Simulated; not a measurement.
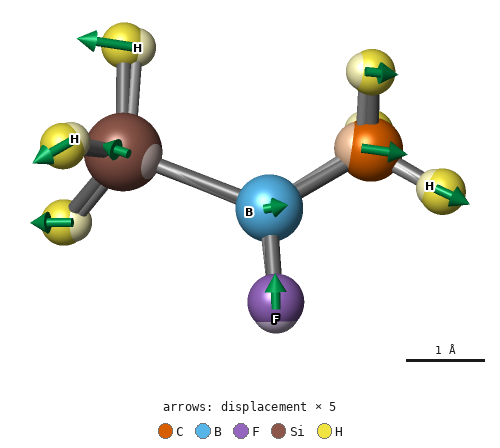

A relaxation of CH6BFSi (coarse preliminary run). The starting structure is drawn faded, the final one solid; green arrows show the displacements, magnified 5 times. The two geometries are superimposed by the best rigid fit.

A ball-and-stick model, seen at a tilt.

The start comes from a force field.

Theory: RKS PBE-D4/def2-SVP.

Input
```yaml
crystal:
  periodic: [false, false, false]
  atoms:
    - {symbol: C, position_ang: [-0.188800, 1.008900, -1.073400]}
    - {symbol: B, position_ang: [0.433200, -0.257400, -0.493000]}
    - {symbol: F, position_ang: [1.370600, -0.988900, -1.287800]}
    - {symbol: Si, position_ang: [0.039900, -0.861000, 1.283000]}
    - {symbol: H, position_ang: [-0.001600, 1.913100, -0.450400]}
    - {symbol: H, position_ang: [0.153800, 1.263000, -2.106600]}
    - {symbol: H, position_ang: [-1.310200, 0.917200, -1.130800]}
    - {symbol: H, position_ang: [-0.560200, -2.209500, 1.192900]}
    - {symbol: H, position_ang: [-1.025300, 0.055400, 1.915200]}
    - {symbol: H, position_ang: [1.171800, -0.892000, 2.154000]}
basis:
  gaussian: {orbitals: def2-SVP}
hamiltonian: {xc: pbe, dispersion: d4}
relax: {f_tol: 0.03, max_steps: 200}
```

Question: What did the optimiser do to the structure, and how much energy did it gain?

Answer: H9 moves most after the best rigid fit: 0.16 Å. Largest moves by element: H 0.16 Å, C 0.12 Å, F 0.09 Å, Si 0.09 Å, B 0.07 Å. Among the contacts that change: B2–Si4 1.917 → 2.054 Å, B2–F3 1.430 → 1.343 Å, Si4–H10 1.429 → 1.509 Å, C1–B2 1.526 → 1.566 Å. Bond angles that change, for instance: B2–Si4–H10 114.2° → 111.0°, B2–C1–H5 113.1° → 110.1°, H5–C1–H6 106.3° → 109.2°. The energy falls by 8.59 kcal/mol in 5 geometry steps. The largest force component goes from 2.5 to 0.024 eV/Å. The run took of the order of 20 core-seconds on a shared host.
